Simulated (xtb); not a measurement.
# C4H12B− (SMILES C[BH2-]C(C)C) at GFN0-xTB

What is the vertical singlet–triplet gap of C4H12B− at GFN0-xTB? 

Program for the calculation: xtb 6.7.1.

4 further runs of the same task are left out: 4 set aside as unsound or not needed.

## Step 1: The structure to begin with

The species is C4H12B− (17 atoms), meant as a singlet with charge -1. SMILES: `C[BH2-]C(C)C`. Geometry: relaxed at GFN2-xTB. This is one conformer, not always the lowest.

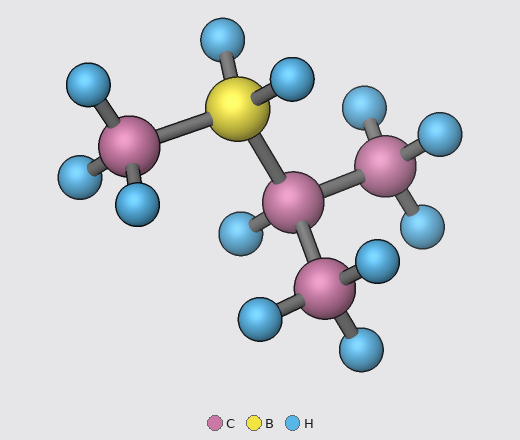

Viewed from a chosen angle; carbon pink, boron yellow, hydrogen blue.

## Step 2: Energy and forces at GFN0-xTB

The input, input.inp:

```
$chrg -1
$spin 0
$end
```

The input, coord:

```
$coord
      1.224070097226     -3.943574963175     -0.430725275586  c
      1.017693107156     -1.388079427583      1.342593719763  b
     -0.959206083599      0.687690234013      0.044729817370  c
      0.006916397616      1.757993316478     -2.455906968825  c
     -1.517790228777      2.889788087039      1.827006114549  c
      2.068891058502     -3.574511451036     -2.280634870766  h
      2.388216979041     -5.402897065656      0.460223900391  h
     -0.626406415791     -4.798260294821     -0.782441101901  h
      0.202503051515     -1.981396738931      3.428681285999  h
      3.108523885964     -0.427777302832      1.597423287669  h
     -2.776593492174     -0.247100588056     -0.353303196260  h
     -1.316836752684      3.121392920873     -3.296797299761  h
      0.310822152978      0.246061238688     -3.816207422376  h
      1.805576620296      2.718635591932     -2.162243529058  h
     -2.323191503092      2.193972030691      3.588287554484  h
      0.228260018594      3.883406083367      2.283885199700  h
     -2.841448892771      4.264677226272      1.005447681868  h
$end
```

Launch:

```
xtb coord -I input.inp --grad --gfn 0 --json > run.log 2> xtb.err
```

Standard output:

```text
* xtb version 6.7.1
[...]
          :  # basis functions                  44          :
[...]
          :  # electrons                        32          :
[...]
 Zeroth order Hamiltonian       ...        0 min,  0.000 sec (  8.749%)
[...]
         ::                     SUMMARY                     ::
         :::::::::::::::::::::::::::::::::::::::::::::::::::::
         :: total energy             -17.943020570263 Eh    ::
         :: gradient norm              0.025279006147 Eh/a0 ::
         :: HOMO-LUMO gap              7.510349840352 eV    ::
         ::.................................................::
         :: H0 energy                -17.024840475042 Eh    ::
         :: repulsion energy           0.245228855221 Eh    ::
         :: electrostat energy        -1.132487041130 Eh    ::
         :: -> Gsolv                   0.000000000000 Eh    ::
         ::    -> Gsasa                0.000000000000 Eh    ::
         ::    -> Gshift               0.000000000000 Eh    ::
         :: dispersion energy         -0.005318869798 Eh    ::
         :: short-range corr.         -0.025603039513 Eh    ::
         :: add. restraining           0.000000000000 Eh    ::
         :: total charge              -1.000000000000 e     ::
         :::::::::::::::::::::::::::::::::::::::::::::::::::::
[...]
        16        2.0000           -0.4325223             -11.7695 (HOMO)
        17                         -0.1565220              -4.2592 (LUMO)
[...]
     #   Z          covCN         q      C6AA      α(0)
     1   6 c        3.658    -0.286    29.822     7.924
     2   5 b        3.591    -0.182    40.781    10.304
     3   6 c        3.754     0.124    20.836     6.587
     4   6 c        3.753    -0.353    31.374     8.083
     5   6 c        3.753    -0.368    31.792     8.137
     6   1 h        0.924     0.014     2.821     2.626
     7   1 h        0.924    -0.016     3.344     2.860
     8   1 h        0.924     0.004     2.982     2.700
     9   1 h        0.911    -0.014     3.319     2.850
    10   1 h        0.912    -0.004     3.140     2.772
    11   1 h        0.923    -0.035     3.735     3.022
    12   1 h        0.923     0.007     2.947     2.685
    13   1 h        0.925     0.029     2.605     2.524
    14   1 h        0.925     0.029     2.597     2.520
[...]
     #   Z sym  total        # sym  WBO       # sym  WBO       # sym  WBO
 ---------------------------------------------------------------------------
     1   6 c    3.837 --     7 h    0.985     8 h    0.985     6 h    0.983
                             2 b    0.880
     2   5 b    3.456 --     1 c    0.880     3 c    0.854    10 h    0.848
                             9 h    0.848
     3   6 c    3.861 --     4 c    1.021     5 c    1.021    11 h    0.982
                             2 b    0.854
     4   6 c    3.980 --     3 c    1.021    14 h    0.981    13 h    0.980
                            12 h    0.980
     5   6 c    3.980 --     3 c    1.021    15 h    0.982    16 h    0.981
                            17 h    0.980
     6   1 h    0.986 --     1 c    0.983
     7   1 h    0.988 --     1 c    0.985
     8   1 h    0.986 --     1 c    0.985
[...]
          | TOTAL ENERGY              -17.943020570263 Eh   |
          | GRADIENT NORM               0.025279006147 Eh/α |
          | HOMO-LUMO GAP               7.510349840352 eV   |
           -------------------------------------------------
[...]
```

Standard error:

```text
normal termination of xtb
```

It took 0.025 s on 1 thread of Intel Xeon 6975P-C (Granite Rapids), shared host.

## Step 3: The triplet, same level

The input, .CHRG:

```
-1
```

The input, .UHF:

```
2
```

The input, in.coord:

```
$coord angs
     0.6477500    -2.0868500    -0.2279300  C
     0.5385400    -0.7345400     0.7104700  B
    -0.5075900     0.3639100     0.0236700  C
     0.0036600     0.9302900    -1.2996100  C
    -0.8031800     1.5292100     0.9668100  C
     1.0948100    -1.8915500    -1.2068600  H
     1.2637900    -2.8590900     0.2435400  H
    -0.3314800    -2.5391300    -0.4140500  H
     0.1071600    -1.0485100     1.8143800  H
     1.6449600    -0.2263700     0.8453200  H
    -1.4693100    -0.1307600    -0.1869600  H
    -0.6968400     1.6517700    -1.7445900  H
     0.1644800     0.1302100    -2.0194500  H
     0.9554700     1.4386400    -1.1442100  H
    -1.2293800     1.1610000     1.8988400  H
     0.1207900     2.0550100     1.2085800  H
    -1.5036300     2.2567700     0.5320600  H
$end
```

Launch:

```
xtb in.coord --gfn 0 --grad > run.log
```

Standard output, shortened:

```text
* xtb version 6.7.1
[...]
          :  # basis functions                  44          :
[...]
          :  # electrons                        32          :
[...]
 Zeroth order Hamiltonian       ...        0 min,  0.000 sec (  8.749%)
[...]
         ::                     SUMMARY                     ::
         :::::::::::::::::::::::::::::::::::::::::::::::::::::
         :: total energy             -17.667348131403 Eh    ::
         :: gradient norm              0.075878920920 Eh/a0 ::
         :: HOMO-LUMO gap              0.086370794325 eV    ::
         ::.................................................::
         :: H0 energy                -16.749168036189 Eh    ::
         :: repulsion energy           0.245228855227 Eh    ::
         :: electrostat energy        -1.132487041130 Eh    ::
         :: -> Gsolv                   0.000000000000 Eh    ::
         ::    -> Gsasa                0.000000000000 Eh    ::
         ::    -> Gshift               0.000000000000 Eh    ::
         :: dispersion energy         -0.005318869798 Eh    ::
         :: short-range corr.         -0.025603039513 Eh    ::
         :: add. restraining           0.000000000000 Eh    ::
         :: total charge              -1.000000000000 e     ::
         :::::::::::::::::::::::::::::::::::::::::::::::::::::
[...]
        17        0.8416           -0.1565220              -4.2592 (HOMO)
        18        0.1583           -0.1533479              -4.1728 (LUMO)
[...]
          | TOTAL ENERGY              -17.667348131403 Eh   |
          | GRADIENT NORM               0.075878920920 Eh/α |
          | HOMO-LUMO GAP               0.086370794325 eV   |
           -------------------------------------------------
[...]
```

Standard error:

```text
normal termination of xtb
```

Run time: 0.026 s. Hardware: 1 thread of Intel Xeon 6975P-C (Granite Rapids), shared host.

## Step 4: Summary of results

At GFN0-xTB:

```
                                        quantity          value
                           singlet: total energy   -17.94302 Eh
                            singlet: HOMO energy      -11.77 eV
                            singlet: LUMO energy       -4.26 eV
                          singlet: HOMO–LUMO gap        7.51 eV
                      singlet: dispersion energy  -13.96 kJ/mol
               singlet: largest force on an atom     0.693 eV/Å
         singlet: mean polarisability (D4 model)     73.4 bohr³
                           triplet: total energy   -17.66735 Eh
            triplet: HOMO energy (partly filled)       -4.26 eV
                            triplet: LUMO energy       -4.17 eV
                      triplet: dispersion energy  -13.96 kJ/mol
               triplet: largest force on an atom     2.831 eV/Å
         triplet: mean polarisability (D4 model)     73.4 bohr³
vertical energy of the triplet above the singlet       7.501 eV
```

The method runs without spin polarisation, so open shells lack the exchange term that lowers high spin: such gaps come out too high and can have the wrong sign. The largest force (singlet) is 0.69 eV/Å: the shape isn't a stationary point for this species at this level. At this shape the triplet lies 7.50 eV (724 kJ/mol) above the singlet. For an anion a state so high probably lies above electron detachment.
